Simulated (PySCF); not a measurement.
| atom | x (Å) | y (Å) | z (Å) |
| --- | --- | --- | --- |
| Sn | 0.0000 | 0.0000 | -1.3290 |
| Sb | 0.0000 | 0.0000 | 1.3180 |

Core potentials replace the inner electrons of Sn and Sb.

Theory: PBE0/cc-pVDZ(-PP), non-relativistic Hamiltonian with scalar-relativistic core potentials where named, at a bond length of 2.647 Å (PySCF 2.14.0).

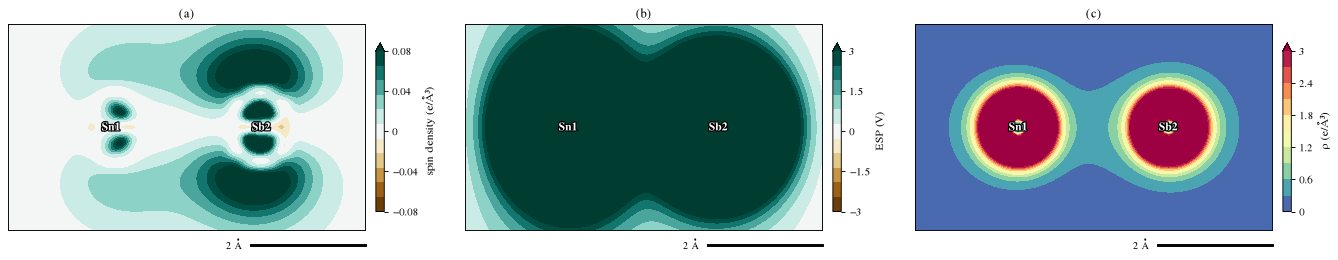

SnSb (doublet). (a) spin density; (b) electrostatic potential; (c) electron density on a plane that holds the molecular axis.

Q: What does the map show?

A: The section cuts through Sn and Sb sites.
Sn–Sb (2.65 Å): ρ is about 0.48 e/Å³ halfway.
The unpaired spin (1 electron) lies mostly on Sb2 (about 0.9) and Sn1 (about 0.1), in electrons by Hirshfeld's partition.
The potential has no marked negative region in this plane.
